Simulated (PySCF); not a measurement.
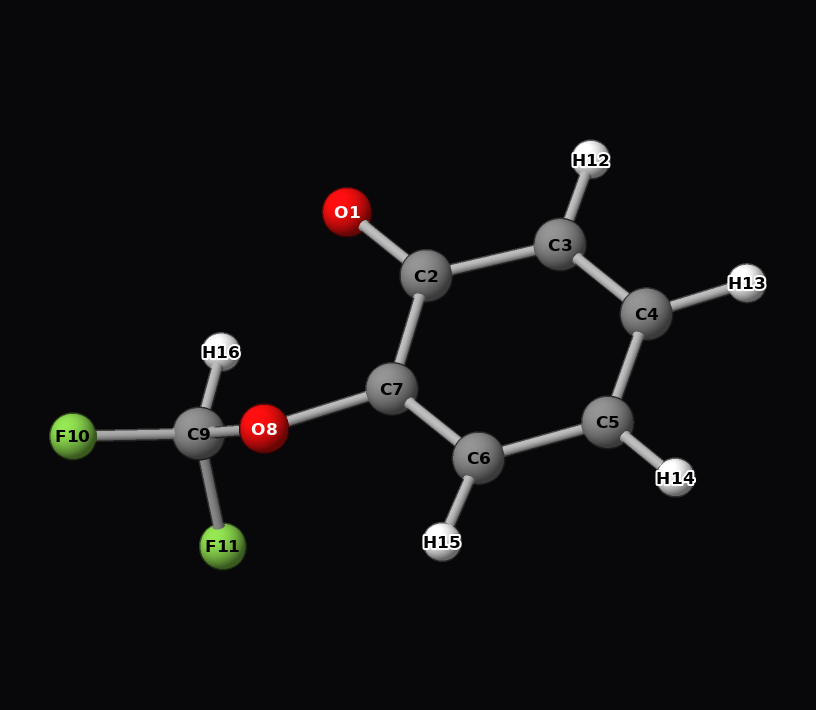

The questions are on isotropic NMR shieldings of the O atoms. Charge −1, singlet. The geometry was computed by an optimisation with PBE0-D3(BJ)/def2-SVP. No frequency run is at hand to confirm it as a minimum. Properties computed with GIAO PBE0/pcSseg-1 NMR shielding, non-relativistic, IEF-PCM chloroform (PySCF 2.14.0).

List the isotropic NMR shieldings of the O atoms.

```json
{"atom": "O1", "σ (ppm)": "52.5"}
{"atom": "O8", "σ (ppm)": "176.4"}
```

Cost: the PBE0/pcSseg-1 NMR shielding run behind this (16 atoms in its input) needed 75 s on one thread (processor not recorded).
